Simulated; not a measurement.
**CH3Br (bromomethane) at 6 levels**

We compute a comparison of 6 runs (UHF/STO-3G, BHLYP/STO-3G, UPBE/STO-3G, UPBE0/STO-3G, r2SCAN/STO-3G, UMP2/STO-3G) of CH3Br (bromomethane). 

Program for the calculation: unnamed code.

61 further runs of the same task are left out: 11 that didn't finish, 50 set aside as unsound or not needed.

### Step 1. The system as given

CH3Br has 5 atoms, charge 0, and is taken as a singlet. As SMILES, `CBr`. The H4–C1 distance was set to 2.715 Å, away from the relaxed value. At this shape a bond of the SMILES string is far longer than usual.

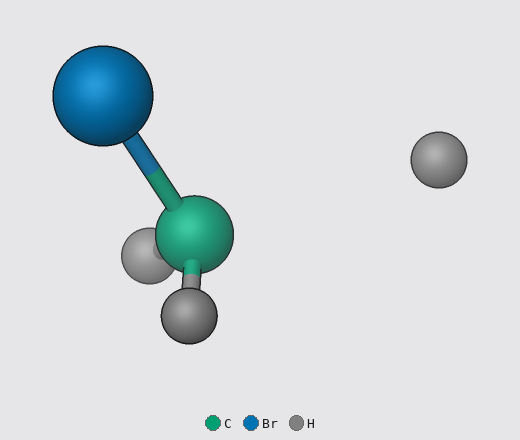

Viewed from a chosen angle; carbon teal, bromine blue, hydrogen grey.

### Step 2. The energy at UHF/STO-3G (run 1)

Contents of in.yaml:

```yaml
crystal:
  periodic: [false, false, false]
  atoms:
    - {symbol: C, position_ang: [0.493693, 0.840142, -1.245985]}
    - {symbol: Br, position_ang: [1.601093, -0.447858, -2.167585]}
    - {symbol: H, position_ang: [1.116493, 1.690242, -0.983085]}
    - {symbol: H, position_ang: [-0.506300, -0.354100, 0.978000]}
    - {symbol: H, position_ang: [-0.305007, 1.137742, -1.918885]}
basis:
  gaussian:
    orbitals: STO-3G
magnetization:
  spin_polarized: true
hamiltonian:
  xc: hf
accuracy: high
```

Launch:

```bash
dft run in.yaml --threads 1 --pin off --max-ram 2610MiB --events-out events.jsonl --progress --plain --runs-dir runs
```

Log:

```text
Warning: RAYON_NUM_THREADS=1 ignored (pool sized by the plan → 1); use --threads N
Functional definition: HF
  name "HF"
  exchange = exact_x
  correlation = 0
360 factors; integrals over basis functions are off by at most 9.7e-9 eV
mean field evaluation 1: about -70292.8679 eV, gradient 2.1e1 eV
mean field evaluation 2: about -70292.9175 eV, gradient 2.1e1 eV
mean field evaluation 4: about -70299.0118 eV, gradient 2.2e0 eV
mean field evaluation 8: about -70299.0557 eV, gradient 2.2e-2 eV
mean field evaluation 16: about -70304.2127 eV, gradient 1.5e0 eV
mean field evaluation 32: about -70304.1737 eV, gradient 5.5e-4 eV
mean field evaluation 64: about -70298.2000 eV, gradient 6.9e0 eV
mean field evaluation 96: about -70299.0001 eV, gradient 2.3e-2 eV
mean field -70304.23722777 eV, -2583.6330641969 hartree, gradient 1.2e-8 eV, S^2 0.998039; 3 other end points of the search recorded, 0 dependent functions left out
reference -70304.23722777 eV, -2583.6330641969 hartree; 22, 22 occupied and 4, 4 virtual orbitals, 360 factors
Total energy: -70304.23722777 eV, -2583.6330641969 hartree
```

Run time: 0.48 s. Hardware: 1 thread of Arm Neoverse V1, shared host.

### Step 3. The energy at BHLYP/STO-3G (run 2)

Contents of input.yaml:

```yaml
basis:
  gaussian: {orbitals: STO-3G}
crystal:
  periodic: [false, false, false]
  atoms:
    - symbol: C
      position_ang: [0.493693, 0.840142, -1.245985]
    - symbol: Br
      position_ang: [1.601093, -0.447858, -2.167585]
    - symbol: H
      position_ang: [1.116493, 1.690242, -0.983085]
    - symbol: H
      position_ang: [-0.506300, -0.354100, 0.978000]
    - symbol: H
      position_ang: [-0.305007, 1.137742, -1.918885]
magnetization: {spin_polarized: false}
accuracy: high
hamiltonian: {xc: {name: BHLYP}}
```

Launch:

```bash
dft run input.yaml --threads 1 --pin off --max-ram 2610MiB --events-out events.jsonl --progress --plain --runs-dir runs
```

Log:

```text
Warning: RAYON_NUM_THREADS=1 ignored (pool sized by the plan → 1); use --threads N
Functional definition: BHLYP
  name "BHLYP"
  parameter a = 0.5
  exchange = (1 - a)*b88_x + a*exact_x
  correlation = lyp_c
360 factors; integrals over basis functions are off by at most 9.7e-9 eV
mean field evaluation 1: about -70342.1937 eV, gradient 2.9e1 eV
mean field evaluation 2: about -70334.0066 eV, gradient 4.3e1 eV
mean field evaluation 4: about -70347.2005 eV, gradient 4.8e0 eV
mean field evaluation 8: about -70347.3332 eV, gradient 1.4e-1 eV
mean field evaluation 16: about -70347.3333 eV, gradient 7.5e-6 eV
mean field -70347.33333188 eV, -2585.2168168114 hartree, gradient 9.9e-8 eV, S^2 0.000000; 0 other end points of the search recorded, 0 dependent functions left out
reference -70347.33335116 eV, -2585.2168175201 hartree; 22, 22 occupied and 4, 4 virtual orbitals, 360 factors
Total energy: -70347.33335116 eV, -2585.2168175201 hartree
```

It took 1.2 s on 1 thread of Arm Neoverse V1, shared host; peak memory 0.094 GiB.

Runs 3 to 5 aren't shown in full; the table further down has their settings and results.

### Step 4. The energy at UMP2/STO-3G (run 6)

Contents of run.yaml:

```yaml
crystal:
  periodic: [false, false, false]
  atoms:
    - symbol: C
      position_ang: [0.493693, 0.840142, -1.245985]
    - symbol: Br
      position_ang: [1.601093, -0.447858, -2.167585]
    - symbol: H
      position_ang: [1.116493, 1.690242, -0.983085]
    - symbol: H
      position_ang: [-0.506300, -0.354100, 0.978000]
    - symbol: H
      position_ang: [-0.305007, 1.137742, -1.918885]
basis:
  gaussian:
    orbitals: STO-3G
magnetization:
  spin_polarized: true
correlation:
  method: mp2
  frozen_orbitals: {Br: 9, C: 1, H: 0}
accuracy: high
```

Launch:

```bash
dft run run.yaml --threads 1 --pin off --max-ram 2610MiB --events-out events.jsonl --progress --plain --runs-dir runs
```

Log, shortened:

```text
Warning: RAYON_NUM_THREADS=1 ignored (pool sized by the plan → 1); use --threads N
Functional definition: HF
  name "HF"
[...]
360 factors; integrals over basis functions are off by at most 9.7e-9 eV
[...]
mean field -70304.23722777 eV, -2583.6330641969 hartree, gradient 1.2e-8 eV, S^2 0.998039; 7 other end points of the search recorded, 0 dependent functions left out
10 core orbitals not correlated: weight in the atoms' cores, before any rotation towards them, 1.000 or more for the frozen orbitals, at most 0.000 for the correlated occupied ones
reference -70304.23722777 eV, -2583.6330641969 hartree; 12, 12 occupied and 4, 4 virtual orbitals, 360 factors
second order -1.32923201 eV of doubles, -0.00000000 eV of singles
Total energy: -70305.56645978 eV, -2583.6819125723 hartree
```

Wall time 0.54 s (1 thread of Arm Neoverse V1, shared host).

### Step 5. All runs side by side

```csv
run,level,frozen core orbitals,energy (Eh),⟨S²⟩,wall time
1,UHF/STO-3G,–,-2583.633064,0.998,0.48 s
2,BHLYP/STO-3G,–,-2585.216818,–,1.2 s
3,UPBE/STO-3G,–,-2584.725859,0.935,4.8 s
4,UPBE0/STO-3G,–,-2584.960181,0.963,4.8 s
5,r2SCAN/STO-3G,–,-2585.239957,–,5.1 s
6,UMP2/STO-3G,10,-2583.681913,0.998,0.54 s
```

### Step 6. What came out

```
                                           quantity           value
                                run 6: total energy  -2583.68191 Eh
run 6: correlation energy (10 core orbitals frozen)       -48.8 mEh
           run 6: ⟨S²⟩ of the reference determinant           0.998
```

In words: Totals of different functionals can't be ranked against each other. In runs 1, 2, 3, 4, 5, 6 the basis is minimal, so the values are rough. In runs 2, 5 a closed-shell determinant meets a far-stretched bond, which it describes badly. Spin contamination of the reference: run 1 ⟨S²⟩ = 1.00, run 6 ⟨S²⟩ = 1.00, run 4 ⟨S²⟩ = 0.96, run 3 ⟨S²⟩ = 0.93. Where it is this large, the reference is a mixture of spin states, and values that rest on it are in doubt. All runs together took 17 s, the longest 5.1 s.
